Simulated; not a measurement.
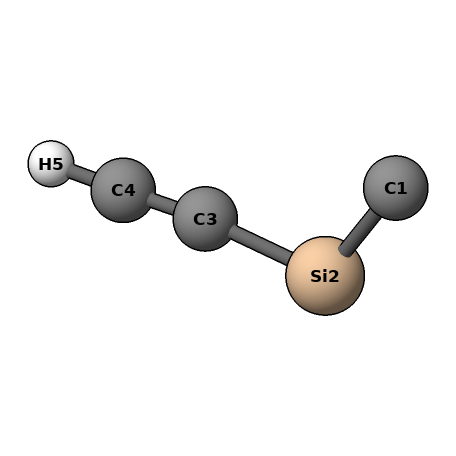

The questions are on Mulliken charges. State: neutral, doublet. The geometry was computed by an optimisation with PBE0-D4/def2-TZVP. No frequency run is at hand to confirm it as a minimum. Level of theory: UKS PBE0-D4/def2-TZVP.

Which atom carries the highest charge (most positive or least negative)?

Answer. Si2 (0.25 e).

And the lowest?

Answer. C4 (−0.18 e).

Give the Mulliken charges atom by atom.

| atom | value (e) |
| --- | --- |
| C1 | −0.15 |
| Si2 | 0.25 |
| C3 | −0.11 |
| C4 | −0.18 |
| H5 | 0.19 |

The determinant isn't a pure spin state (⟨S²⟩ up to 1.32).

Mulliken values depend strongly on the basis set and can even reverse the polarity of a bond.

The PBE0-D4/def2-TZVP relaxation behind this (5 atoms in its input) took 4.8 min (wall time) on 2 threads of Arm Neoverse V1. The host was shared with other jobs. The program was a development build.
